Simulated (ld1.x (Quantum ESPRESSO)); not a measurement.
**A PAW potential for tantalum, from input to tests**

Do these settings give a usable potential? It is generated, then checked for transferability, scattering, ghosts and hardness.

Method: ld1.x (Quantum ESPRESSO) 7.5, PBE, scalar-relativistic.

## 1. The atom and the settings

The settings as typed:

```
element                 : tantalum (Ta, Z = 73)
type                    : PAW
frozen core             : [Kr] 4d10 4f14
valence charge          : 13
reference configuration : 5s2 5p6 5d3 6s2 6p0
partial waves           : 5s (bound): rcut 1.40, rcutus 1.55 bohr; 6s (bound): rcut 1.40, rcutus 1.55 bohr; 5p (bound): rcut 1.70, rcutus 1.80 bohr; 6p (bound, empty): rcut 1.70, rcutus 1.80 bohr; 5d (bound): rcut 2.20, rcutus 2.40 bohr; 5d channel at 1.95 Ry: rcut 2.20, rcutus 2.40 bohr
local potential         : all-electron potential smoothed inside 1.35 bohr (lloc = -1)
core correction         : Bessel-smoothed model core inside 1.10 bohr
augmentation charge     : BESSEL, radius 1.60 bohr
```

The nodes and maxima of the atom's own shells, from an earlier all-electron run, set the scale for the radii.

All-electron outer shells of the reference configuration (PBE, scalar-relativistic, ld1.x):

```csv
shell,level (eV),outermost node (bohr),outermost maximum (bohr)
4d,-222.19,0.22,0.46
5s,-73.00,0.54,0.98
5p,-39.40,0.58,1.13
4f,-24.70,–,0.44
6s,-5.44,1.32,2.78
5d,-3.59,0.65,1.58
6p,-1.39,1.60,3.89
```

## 2. The generation run

Contents of Ta.in:

```
 &input
   title='Ta', zed=73., rel=1, dft='PBE', iswitch=3,
   config='[Xe] 4f14 5d3 6s2 6p0',
   nld=3, rlderiv=2.60, eminld=-7.0, emaxld=5.0, deld=0.02
 /
 &inputp
   pseudotype=3, lpaw=.true., tm=.true., lloc=-1, rcloc=1.35,
   nlcc=.true., new_core_ps=.true., rcore=1.10,
   which_augfun='BESSEL', rmatch_augfun=1.60,
   file_pseudopw='Ta.UPF', file_wfcaegen='ae.wfc', file_wfcncgen='nc.wfc', file_beta='beta', file_chi='chi', file_wfcusgen='us.wfc'
 /
6
5S  1  0   2.00   0.00  1.40  1.55  0.0
6S  2  0   2.00   0.00  1.40  1.55  0.0
5P  2  1   6.00   0.00  1.70  1.80  0.0
6P  3  1   0.00   0.00  1.70  1.80  0.0
5D  3  2   3.00   0.00  2.20  2.40  0.0
5D  3  2   0.00   1.95  2.20  2.40  0.0
 &test
   configts(1)='5s2 5p6 5d3 6s2 6p0'
 /
```

On the command line:

```
$ ld1.x < Ta.in > Ta.out
```

The output, Ta.out (without the banner and most projector matrices):

```text
     Program LD1 v.7.5
     --------------------------- All-electron run ----------------------------

     Ta
     scalar relativistic calculation

     atomic number is 73.00
     dft =PBE   lsd =0 sic =0 latt =0  beta=0.20 tr2=1.0E-14
     Exchange-correlation= PBE
                           (   1   4   3   4   0   0   0)
     mesh =1273 r(mesh) = 100.43799 a.u. xmin = -7.00 dx = 0.01250
     1 Ry =  13.60569312 eV, c = 137.03599908

     n l     nl                  e(Ry)          e(Ha)          e(eV)
     1 0     1S 1( 2.00)     -4951.7605     -2475.8802    -67372.1337
     2 0     2S 1( 2.00)      -850.7551      -425.3776    -11575.1131
     2 1     2P 1( 6.00)      -745.4767      -372.7383    -10142.7271
     3 0     3S 1( 2.00)      -194.8940       -97.4470     -2651.6676
     3 1     3P 1( 6.00)      -163.5864       -81.7932     -2225.7059
     4 0     4S 1( 2.00)       -39.7359       -19.8680      -540.6347
     4 1     4P 1( 6.00)       -29.4680       -14.7340      -400.9329
     3 2     3D 1(10.00)      -127.0809       -63.5405     -1729.0238
     5 0     5S 1( 2.00)        -5.3656        -2.6828       -73.0021
     5 1     5P 1( 6.00)        -2.8957        -1.4479       -39.3986
     4 2     4D 1(10.00)       -16.3309        -8.1655      -222.1936
     4 3     4F 1(14.00)        -1.8157        -0.9079       -24.7045
     5 2     5D 1( 3.00)        -0.2639        -0.1320        -3.5906
     6 0     6S 1( 2.00)        -0.4000        -0.2000        -5.4422
     6 1     6P 1( 0.00)        -0.1023        -0.0511        -1.3912

     final scf error:  1.8E-15 reached in  29 iterations

     Etot =  -31209.127620 Ry,  -15604.563810 Ha, -424621.813034 eV

     Ekin =   34296.311234 Ry,   17148.155617 Ha,  466625.085903 eV
     Encl =  -77083.937461 Ry,  -38541.968731 Ha,-1048780.397810 eV
     Eh   =   12208.679052 Ry,    6104.339526 Ha,  166107.540615 eV
     Exc  =    -630.180445 Ry,    -315.090222 Ha,   -8574.041741 eV

     normalization and overlap integrals

     s(1S/1S) =  1.000000  <r> =   0.0187  <r2> =    0.0005  r(max) =   0.0116
     s(2S/2S) =  1.000000  <r> =   0.0789  <r2> =    0.0074  r(max) =   0.0670
     s(2P/2P) =  1.000000  <r> =   0.0706  <r2> =    0.0061  r(max) =   0.0549
     s(3S/3S) =  1.000000  <r> =   0.2048  <r2> =    0.0479  r(max) =   0.1891
     s(3P/3P) =  1.000000  <r> =   0.2049  <r2> =    0.0487  r(max) =   0.1868
     s(4S/4S) =  1.000000  <r> =   0.4587  <r2> =    0.2376  r(max) =   0.4262
     s(4P/4P) =  1.000000  <r> =   0.4877  <r2> =    0.2706  r(max) =   0.4480
     s(3D/3D) =  1.000000  <r> =   0.1856  <r2> =    0.0404  r(max) =   0.1529
     s(5S/5S) =  1.000000  <r> =   1.1000  <r2> =    1.3609  r(max) =   0.9847
     s(5P/5P) =  1.000000  <r> =   1.2940  <r2> =    1.9028  r(max) =   1.1298
     s(4D/4D) =  1.000000  <r> =   0.5231  <r2> =    0.3173  r(max) =   0.4593
     s(4F/4F) =  1.000000  <r> =   0.6395  <r2> =    0.5210  r(max) =   0.4424
     s(5D/5D) =  1.000000  <r> =   2.2575  <r2> =    6.3202  r(max) =   1.5833
     s(6S/6S) =  1.000000  <r> =   3.2994  <r2> =   12.4368  r(max) =   2.7789
     s(6P/6P) =  1.000000  <r> =   4.9596  <r2> =   28.8401  r(max) =   3.8944

     ------------------------ End of All-electron run ------------------------

     --------------------- Generating PAW atomic setup --------------------

      Generating local potential from pseudized AE potential:
      Matching radius rcloc =   1.3500

      Local pseudo, rcloc= 1.363 Estimated cut-off energy=    13.47 Ry

      Computing core charge for nlcc:

       r > 1.10 : true rho core
      Core charge pseudized with two Bessel functions
      Integrated core pseudo-charge :  14.65
      Wfc-us  5S rcutus= 1.544  Estimated cut-off energy=    22.32 Ry
      Wfc-us  6S rcutus= 1.544  Estimated cut-off energy=    42.46 Ry
      Wfc-us  5P rcutus= 1.794  Estimated cut-off energy=    25.93 Ry
      Wfc-us  6P rcutus= 1.794  Estimated cut-off energy=    44.89 Ry
      Wfc-us  5D rcutus= 2.422  Estimated cut-off energy=    19.59 Ry
      Wfc-us  5D rcutus= 2.422  Estimated cut-off energy=    35.77 Ry

     Required augmentation: BESSEL   radius:    1.600000
     Suggested rho cutoff for augmentation:  38.63 Ry

     Estimated PAW energy = -726.421111 Ryd

     The PAW screened D coefficients
    17.85557     5.81768     0.00000     0.00000     0.00000     0.00000
     5.81768     1.92096     0.00000     0.00000     0.00000     0.00000
     0.00000     0.00000     3.20989     1.09445     0.00000     0.00000
     0.00000     0.00000     1.09445     0.31792     0.00000     0.00000
     0.00000     0.00000     0.00000     0.00000     0.09471     0.63703
     0.00000     0.00000     0.00000     0.00000     0.63703     0.44847

     The PAW descreened D coefficients (US)
     5.98942     1.86607     0.00000     0.00000     0.00000     0.00000
     1.86607     0.56654     0.00000     0.00000     0.00000     0.00000
     0.00000     0.00000     1.83404     0.14872     0.00000     0.00000
     0.00000     0.00000     0.14872    -0.07243     0.00000     0.00000
     0.00000     0.00000     0.00000     0.00000     2.25496    -0.50971
     0.00000     0.00000     0.00000     0.00000    -0.50971    -4.63592

     ------------------- End of pseudopotential generation -------------------

     [... the all-electron block is printed once more ...]


     Computing logarithmic derivative in   2.59428
     Computing logarithmic derivative in   2.59428
     Computing the partial wave expansion
     R is outside the sphere for l=    0 j= 0.00
     R is outside the sphere for l=    0 j= 0.00
     R is outside the sphere for l=    1 j= 0.00
     R is outside the sphere for l=    1 j= 0.00
     R is outside the sphere for l=    2 j= 0.00
     R is outside the sphere for l=    2 j= 0.00

     ---------------------- Testing the pseudopotential ----------------------

     Ta
     scalar relativistic calculation

     atomic number is 73.00   valence charge is 13.00
     dft = SLA  PW   PBX  PBC   lsd =0 sic =0 latt =0  beta=0.20 tr2=1.0E-14
     mesh =1273 r(mesh) = 100.43799 xmin = -7.00 dx = 0.01250

     n l     nl             e AE (Ry)        e PS (Ry)    De AE-PS (Ry)
     1 0     5S   1( 2.00)       -5.36556       -5.36548       -0.00007
     2 1     5P   1( 6.00)       -2.89574       -2.89570       -0.00004
     3 2     5D   1( 3.00)       -0.26390       -0.26389       -0.00002
     2 0     6S   1( 2.00)       -0.40000       -0.39998       -0.00001
     3 1     6P   1( 0.00)       -0.10225       -0.10225       -0.00000

     eps = 2.0E-15  iter =  6

     Etot =  -31209.127620 Ry,  -15604.563810 Ha, -424621.813034 eV
     Etotps =  -726.421098 Ry,    -363.210549 Ha,   -9883.462531 eV

     Ekin =     226.221150 Ry,     113.110575 Ha,    3077.895552 eV
     Encl =    -412.598645 Ry,    -206.299323 Ha,   -5613.690548 eV
     Ehrt =      90.137124 Ry,      45.068562 Ha,    1226.378042 eV
     Ecxc =    -630.180726 Ry,    -315.090363 Ha,   -8574.045575 eV
     (Ecc =     -35.507370 Ry,     -17.753685 Ha,    -483.102381 eV)

     ---------------------- End of pseudopotential test ----------------------
```

Wall time 2.6 s (1 thread of Neoverse-V1, shared host). This counts the later configuration tests of the new file too.

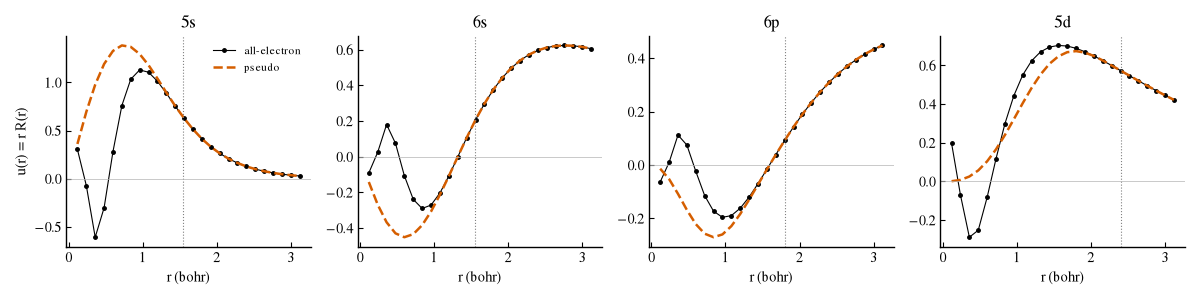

Bound waves of the atom and their pseudo partners (5s, 6s, 6p, 5d), with the matching radii dotted. The curves join 26 sampled radii, too few to resolve the innermost nodes.

[end of part 1 of 2]
